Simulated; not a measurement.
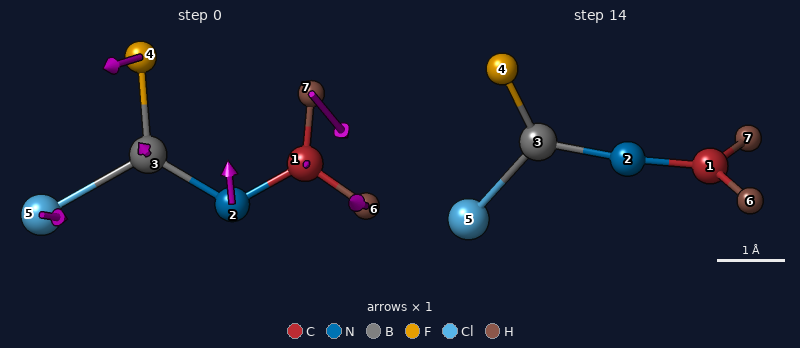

The structure of CH$_{2}$BClFN (coarse preliminary run) before (left) and after (right) a relaxation, at one scale. The purple arrows give the displacements, at their true length.

The picture is a ball-and-stick view, seen face on.

The start comes from a force field.

All numbers below come from an electronic-structure code, RKS PBE-D4/def2-SVP. (force threshold 0.03 eV/Å; at most 200 steps)

### Describe what moved and what it gained.

H7 moves most after the best rigid fit: 1.34 Å. By element the largest moves are H 1.34 Å, F 0.90 Å, N 0.70 Å, Cl 0.60 Å, B 0.28 Å, C 0.10 Å. Among the contacts that change: B3–F4 1.478 → 1.341 Å, N2–B3 1.481 → 1.383 Å, B3–Cl5 1.868 → 1.777 Å, C1–H7 1.065 → 1.117 Å. Among the angles between lasting bonds that change: C1–N2–B3 120.6° → 168.4°, N2–C1–H6 116.5° → 121.6°, F4–B3–Cl5 114.9° → 119.0°. Over 13 accepted moves (14 points after the start) the energy falls by 0.953 eV. Largest force component: 3.6 eV/Å at the start, 0.019 eV/Å at the end. The line search rejected the trial step at point 13 of the run, counted from 0.

Cost: the run behind this (7 atoms in its input) took 22 s of wall time on 2 threads of Arm Neoverse V2. The command was `dft run in.yaml --threads 2 --pin off --events-out ev --progress --plain --max-ram 4352MiB`. The host was shared with other jobs. The program was a development build.
